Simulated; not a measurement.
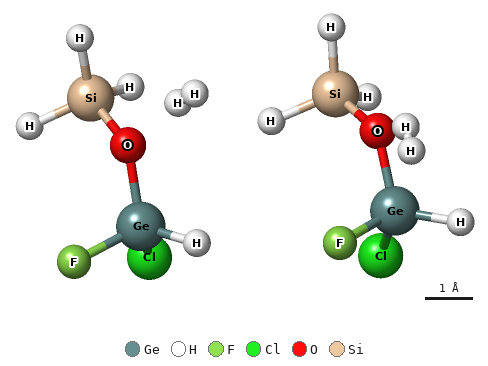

Two geometries of GeSiH6OClF, drawn at one scale. One is the start of a relaxation, the other its converged end. A ball-and-stick model, seen from a free direction.

All numbers below come from RKS PBE-D4/def2-SVP. Settings: no spin polarisation; force threshold 0.03 eV/Å; at most 50 steps.

### Which one is relaxed?

The left one is the relaxed one. The run was meant to prepare an end point of a later path (reaction) calculation, from a guessed geometry; whether the relaxed structure still is that end point isn't judged here. An H atom moves most after the best rigid fit: 1.37 Å. By element the largest moves are H 1.37 Å, F 0.86 Å, Ge 0.43 Å, Cl 0.40 Å, O 0.34 Å, Si 0.18 Å. Among the contacts that change: H–H 0.722 → 0.770 Å, Cl–Ge 2.166 → 2.159 Å. Among the angles between lasting bonds that change: H–Ge–O 112.9° → 110.5°, H–Ge–Cl 111.8° → 113.8°. After 20 accepted moves (21 points after the start) the energy has fallen by 13.3 kJ/mol. Largest force component: 1.8 eV/Å at the start, 0.013 eV/Å at the end. The line search rejected the trial step at point 9 of the run, counted from 0. The forces were under the threshold at step 4 (counted from 0), but the run went on from there.

Limits of the set-up: the start holds two separate molecules, 2.2 Å apart at their closest, whose relative position is a soft coordinate.

The PBE-D4/def2-SVP relaxation behind this (11 atoms in its input) took 37 s of wall time on 4 threads of Arm Neoverse V2, with a peak memory of 0.19 GiB. Launch command: `dft run input.yaml --threads 4 --pin off --max-ram 5120MiB --backend cpu --events-out ev --progress --plain --runs-dir out`. The host was shared, so the time is rough. The program was a development build.
